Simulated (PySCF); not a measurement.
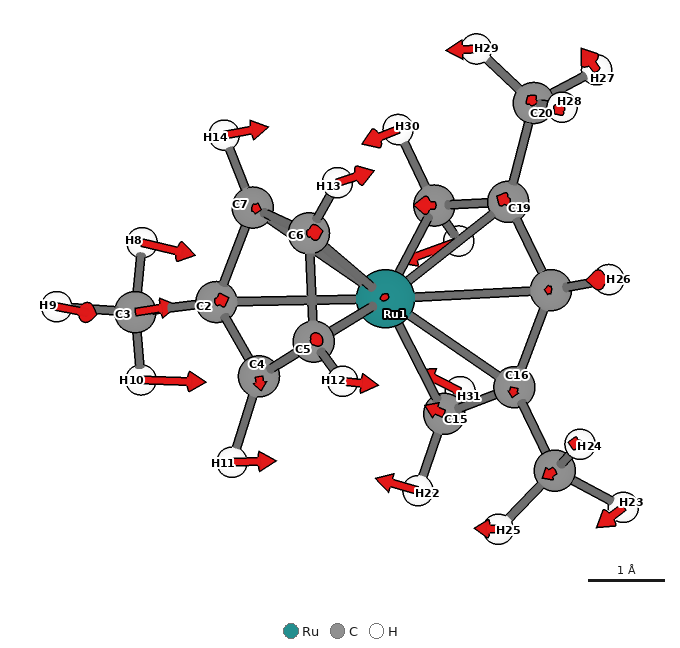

This is a relaxation of C13H18Ru. The starting structure is drawn; red arrows show the displacements, 3 times their true length. The two geometries are superimposed by the best rigid fit.

Style: ball-and-stick. Shown face on.

The start comes from GFN2-xTB. Its atoms were then displaced at random by about 0.03 Å.

Method: PySCF 2.14.0, density-fitted response routines, PBE0-D3(BJ)/def2-SVP geometry optimisation, gas phase. 

Which element moves most?

Hydrogen: up to 0.30 Å, against 0.20 Å for carbon.

What happened in the run?

Over 11 geometry steps the energy falls by 182.1 kJ/mol. The largest move after the best rigid fit is that of an H atom, 0.30 Å. Largest moves by element: H 0.30 Å, C 0.20 Å, Ru 0.03 Å. Near-neighbour distances that change, for instance: C–H 1.200 → 1.090 Å, C–C 1.327 → 1.425 Å, C–Ru 2.232 → 2.137 Å, C–H 1.007 → 1.089 Å. Bond angles that change, for instance: Ru–C–H 131.8° → 123.1°, H–C–H 115.9° → 107.6°, C–C–H 117.3° → 125.1°.

The PBE0-D3(BJ)/def2-SVP geometry optimisation behind this (32 atoms in its input) took 6.3 min on 2 threads of AMD EPYC 9R45, with a peak memory of 2.9 GiB. The host was shared, so the time is rough.
